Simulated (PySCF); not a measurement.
# CH$_{5}$OPSi: what the fields show

The calculation's input:

```
{"job": {"kind": "nmr", "xc": "BP86", "basis": "pcSseg-1", "every": 1, "pop": false}, "charge": 0, "multiplicity": 1}
O     -0.957830     1.934455     0.011082
C     -1.353751     0.800980    -0.065946
Si    -0.169003    -0.689370     0.212836
P      1.722619     0.343166     0.872206
H     -2.421365     0.608873    -0.297160
H     -0.095458    -1.424426    -1.056606
H     -0.763286    -1.577867     1.215360
H      1.740574     0.779904    -0.449985
H      2.362343    -0.770344     0.327589
```

Launched as:

```sh
OMP_NUM_THREADS=1 python ens_run.py task.json out
```

Geometry: GFN2-xTB, coordinate held.

Method: BP86/pcSseg-1, SCF density, gas phase, non-relativistic (PySCF).

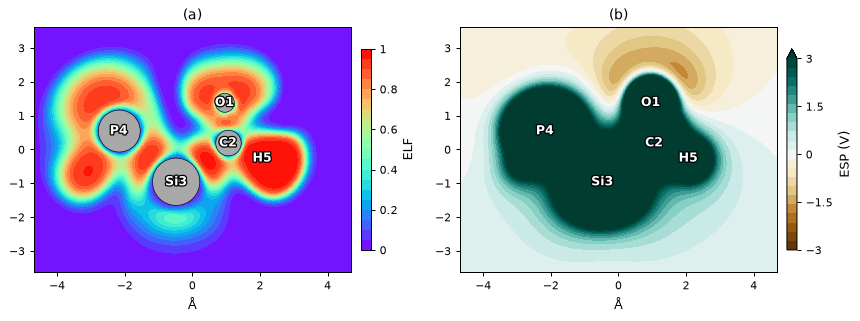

Figure 1. (a) ELF; (b) molecular electrostatic potential on the plane of atoms C2, Si3 and P4. Grey discs cover the atomic cores in the ELF map.

> What do the fields say about this system?

The plane passes through O, C, Si, P and H nuclei. C–O (1.20 Å): the ELF peaks at about 0.85 between the atoms; a multiple bond. C–Si (1.92 Å): the ELF peaks at about 1 between the atoms; a shared electron pair. Si–P (2.25 Å): the ELF peaks at about 0.95 between the atoms: a covalent bond. C–H (1.11 Å): the ELF climbs to about 1 towards the hydrogen, as it does in any bond to H (an ordinary covalent bond to hydrogen). The ELF also peaks beside P4 and O1, away from the bonds: lone-pair regions. In this plane, outside the dense part of the molecule, the potential is most negative (−1.6 V) near O1.

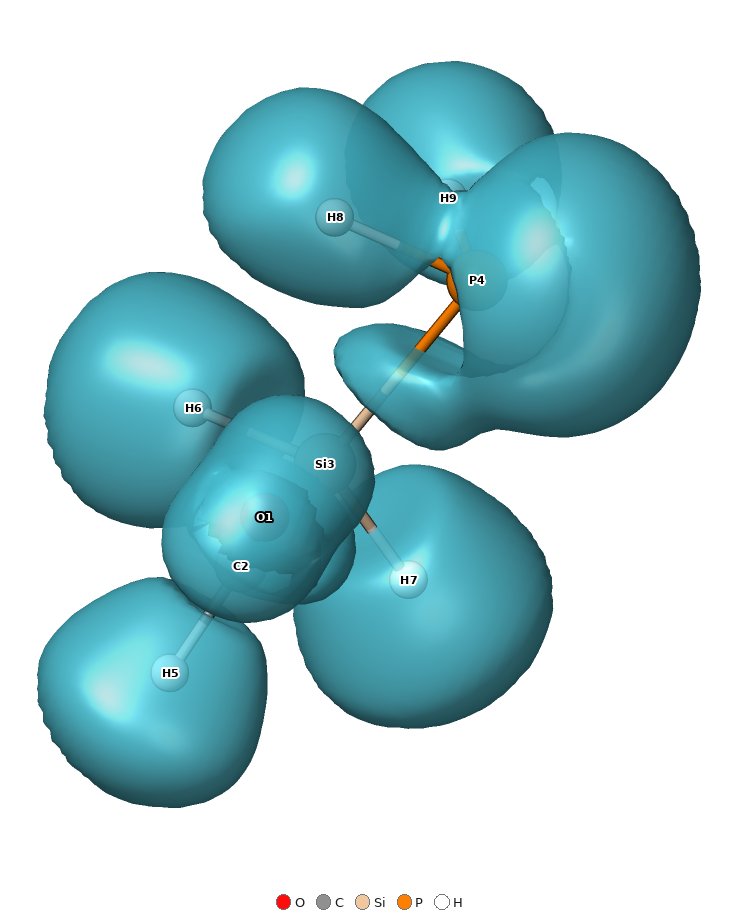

Figure 2. Isosurface of the electron localisation function at 0.75 (cyan), seen at an oblique angle. Only the valence region is drawn (cores and ρ < 0.01 e/Å³ removed).

> What do the ELF domains correspond to?

At this value the surface marks out one region between bonded C–Si atoms (shared pairs), three regions around hydrogen nuclei, one region on O in which the atom's valence shell and bonds are merged and one joined region spread over several atoms (H, P), in which their bonds and any lone pairs are merged.

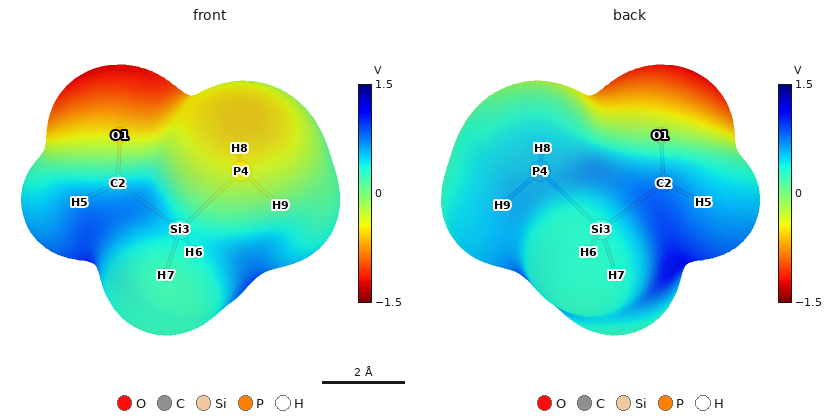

Figure 3. The molecular electrostatic potential painted on the density surface at 0.001 e/bohr³, seen from the front and from behind; red is negative and blue positive.

> Where is the surface potential most negative and most positive?

The most negative region (about −1.2 V, or −28 kcal/mol for a unit charge) lies over O1, the most positive (about +1.2 V, or +28 kcal/mol for a unit charge) over Si3. O1 is a likely acceptor of a hydrogen bond.

Run time: the BP86/pcSseg-1 NMR shielding run behind this (9 atoms in its input) needed 11 s of wall time on one thread of Arm Neoverse V1, with a peak memory of 0.49 GiB. The host was shared, so the time is rough.
